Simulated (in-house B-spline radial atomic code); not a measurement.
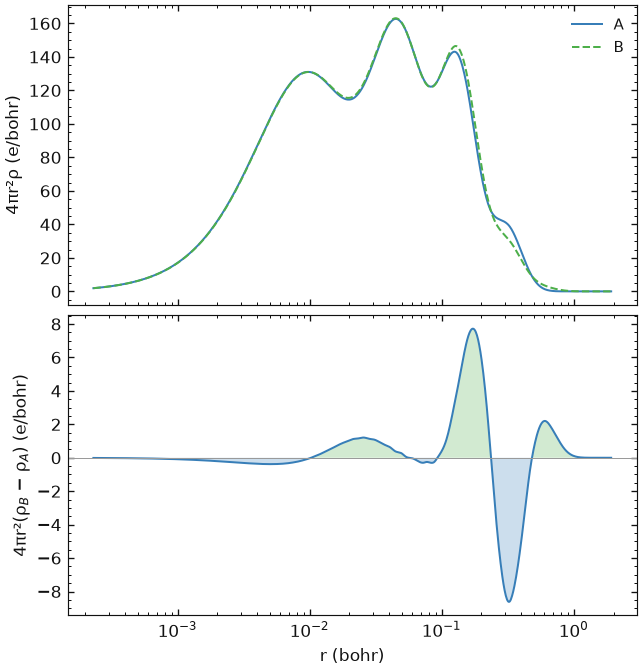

Fr⁵²⁺ (Z = 87, 35 electrons) was computed in two configurations: [Ar] 3d10 4s1 4p5 5f1 (open shells shared over both j by 2j + 1); [Ne] 3s2 3p5 3d10 4s2 4p6 (open shells shared over both j by 2j + 1). Method: Dirac-Hartree-Fock, average of configuration, Fermi nucleus, basis-set limit; computed with an in-house B-spline radial code.

The plot shows both radial densities and the radial density of run B less that of run A; on the logarithmic r axis, areas aren't charges.

Which run is A and which is B? Where does the charge move?

Answer. A is [Ne] 3s2 3p5 3d10 4s2 4p6 (open shells shared over both j by 2j + 1); B is [Ar] 3d10 4s1 4p5 5f1 (open shells shared over both j by 2j + 1). B holds 1.2 electrons more than A where the difference is positive (most at r = 0.17 bohr) and 1.2 electrons fewer where it is negative (most at r = 0.32 bohr), with no net change. The energy of B less that of A is −1527 eV.

Time and hardware: of two timed runs behind this, the shorter needed 0.7 s of wall time and the longer 1.1 s, on one thread (processor not recorded).
